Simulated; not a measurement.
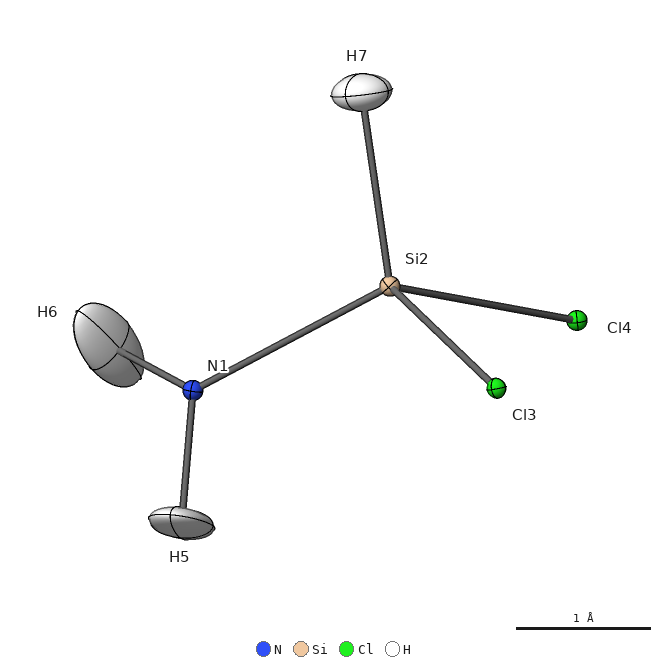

Displacement ellipsoids at the 50 % level, from the internal vibrations of the free molecule (harmonic, no overall translation or rotation; no half-axis is drawn under 0.075 Å). Vibrations computed with RKS PBE0-D4/def2-TZVP. Temperature: 100 K.

Give the displacement parameters, one line for each set of equivalent atoms.

```json
{"atom": "N1", "U_eq (Å²)": "0.0020", "rms amplitudes (Å)": "0.025, 0.049, 0.056"}
{"atom": "Si2", "U_eq (Å²)": "0.0011", "rms amplitudes (Å)": "0.029, 0.033, 0.035"}
{"atom": "Cl3", "U_eq (Å²)": "0.00078", "rms amplitudes (Å)": "0.012, 0.028, 0.038"}
{"atom": "Cl4", "U_eq (Å²)": "0.00076", "rms amplitudes (Å)": "0.011, 0.026, 0.038"}
{"atom": "H5", "U_eq (Å²)": "0.0385", "rms amplitudes (Å)": "0.071, 0.154, 0.295"}
{"atom": "H6", "U_eq (Å²)": "0.0387", "rms amplitudes (Å)": "0.081, 0.147, 0.297"}
{"atom": "H7", "U_eq (Å²)": "0.0176", "rms amplitudes (Å)": "0.090, 0.146, 0.152"}
```

Run time: a run of the PBE0-D4/def2-TZVP vibrational analysis behind this (7 atoms in its input) took 90 s of wall time on 2 threads of AMD EPYC 7R13. The host was shared with other jobs. The program was a development build.
